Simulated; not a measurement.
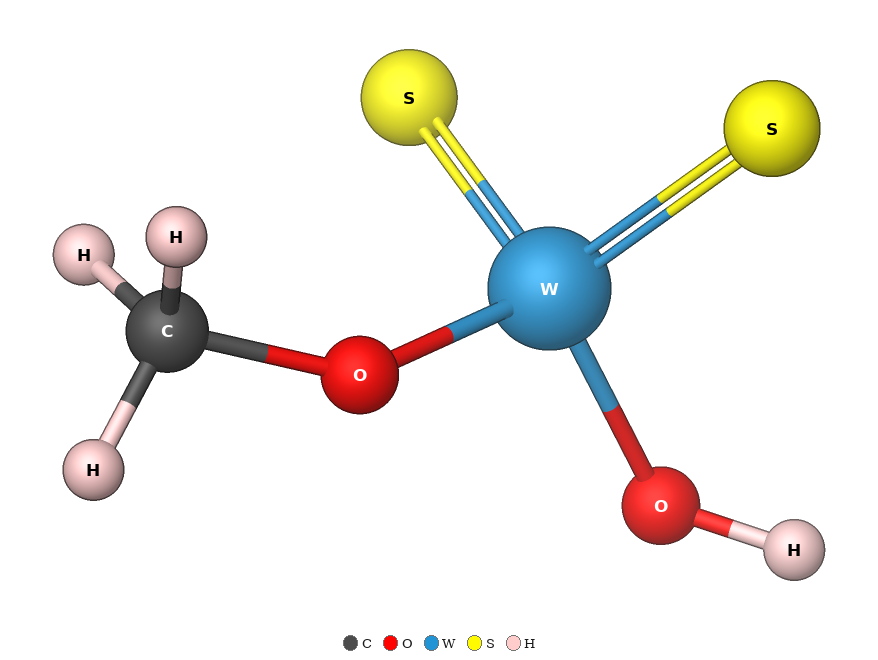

The structure as it stands in the input.

Input:

```yaml
crystal:
  periodic: [false, false, false]
  atoms:
    - {symbol: C, position_ang: [0.727168, -1.656821, 0.625181]}
    - {symbol: O, position_ang: [0.446340, -0.555880, -0.204411]}
    - {symbol: W, position_ang: [-0.397148, 1.079782, -0.189571]}
    - {symbol: O, position_ang: [-1.404929, 1.291712, -1.756333]}
    - {symbol: S, position_ang: [1.061576, 2.623250, -0.025840]}
    - {symbol: S, position_ang: [-1.686546, 1.138246, 1.502247]}
    - {symbol: H, position_ang: [1.709946, -1.522922, 1.083068]}
    - {symbol: H, position_ang: [0.733610, -2.559441, 0.011359]}
    - {symbol: H, position_ang: [-0.032438, -1.744624, 1.406259]}
    - {symbol: H, position_ang: [-1.157589, 1.906686, -2.451959]}
basis:
  gaussian: {orbitals: def2-SVP}
hamiltonian: {xc: {name: revPBE}, dispersion: d4}
md: {timestep: 0.5 fs, n_steps: 50, ensemble: nvt_nose_hoover, temperature: 1500, initial_velocities: maxwell_boltzmann, seed: 267}
```

It was started with:

```sh
dft run in.yaml --threads 4 --pin off --events-out ev --progress --plain --max-ram 11315MiB
```

What the program printed (its end):

```
mean field -28682.99498697 eV, -1054.0806237389 hartree, gradient 1.5e-5 eV, S^2 0.000000; 0 other end points of the search recorded, 0 dependent functions left out
the calculation of the forces begins
reference -28682.99506535 eV, -1054.0806266194 hartree; 36, 36 occupied and 94, 94 virtual orbitals, 1393 factors
1393 factors; their error is unknown
mean field -28682.99498697 eV, -1054.0806237389 hartree, gradient 1.5e-5 eV, S^2 0.000000; 1 other end points of the search recorded, 0 dependent functions left out
the calculation of the forces begins
reference -28682.99506535 eV, -1054.0806266194 hartree; 36, 36 occupied and 94, 94 virtual orbitals, 1393 factors
md step    50: t =    25.00 fs  T =   901.1 K  F+E_penalty+E_count = -28683.71845891 eV  E_kin = 0.931843 eV  conserved = -28682.80720895 eV  (35 SCF iters, 19 dispersion substeps)
Total energy: -28683.71853729 eV, -1054.1072137228 hartree
Atom 0 at     0.729554    -1.805985     0.523606 Å, force    -1.678512    -1.678713    -2.418647 eV/Å
Atom 1 at     0.412791    -0.646684    -0.208413 Å, force    -0.624677     2.221683     0.949489 eV/Å
Atom 2 at    -0.409609     1.081640    -0.155792 Å, force     1.370746     0.300034    -2.134762 eV/Å
Atom 3 at    -1.224482     1.258384    -1.924022 Å, force     0.533357     1.181727    -0.550174 eV/Å
Atom 4 at     1.074920     2.741452    -0.133297 Å, force    -0.984180    -1.341966     0.419816 eV/Å
Atom 5 at    -1.707072     1.149271     1.567012 Å, force    -0.097721     0.177397    -0.157140 eV/Å
Atom 6 at     1.537625    -1.750744     1.211745 Å, force     1.520016     0.558298     0.779719 eV/Å
Atom 7 at     0.937996    -2.442280    -0.385443 Å, force     0.509822    -0.625097     1.094538 eV/Å
Atom 8 at    -0.115764    -2.318286     1.069480 Å, force    -0.047018     0.727735    -0.266839 eV/Å
Atom 9 at    -0.965234     1.889587    -2.714443 Å, force    -0.501833    -1.521096     2.284000 eV/Å
Dipole moment:     0.139168    -0.527155    -0.349850 e Å
```

The calculation finished and met its thresholds.

Time and hardware: the run behind this (10 atoms in its input) took 2.7 min on 4 threads of Arm Neoverse N1. The host was shared with other jobs. The program was a development build.
